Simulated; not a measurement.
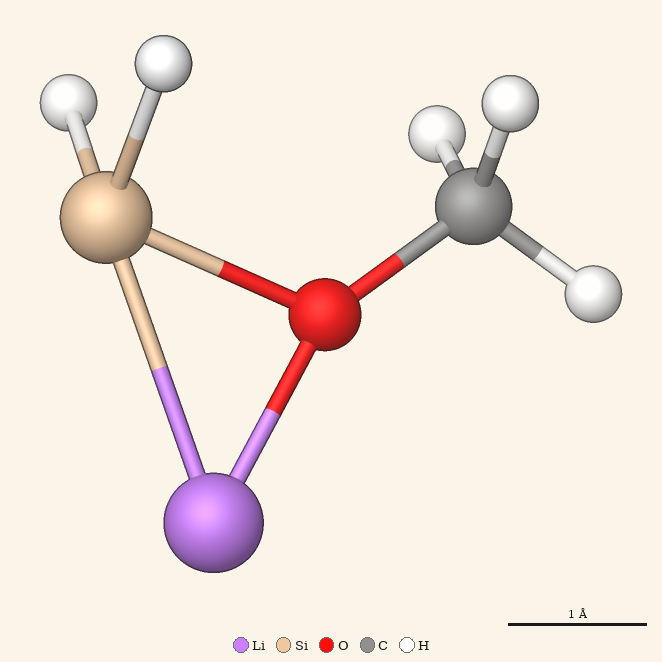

Ball-and-stick drawing of a structure. Every bond is drawn as one stick, whatever its order.

The computed structure is the end point of a PBE0-D4/def2-TZVP optimisation. No frequency run is at hand to confirm it as a minimum.

Count the atoms of each element.

Answer. CH5LiOSi, 9 atoms: 1 carbon, 5 hydrogen, 1 lithium, 1 oxygen and 1 silicon.

What is the point group of this geometry?

Answer. Cs.

How many bonds of each kind are drawn?

Answer. 3 C–H, 2 Si–H, 1 Li–Si, 1 O–Si, 1 C–O, 1 Li–O. Sticks follow a distance rule.

The PBE0-D4/def2-TZVP relaxation behind this (9 atoms in its input) took 55 s of wall time on 2 threads of Arm Neoverse V2. The host was shared with other jobs. The program was a development build.
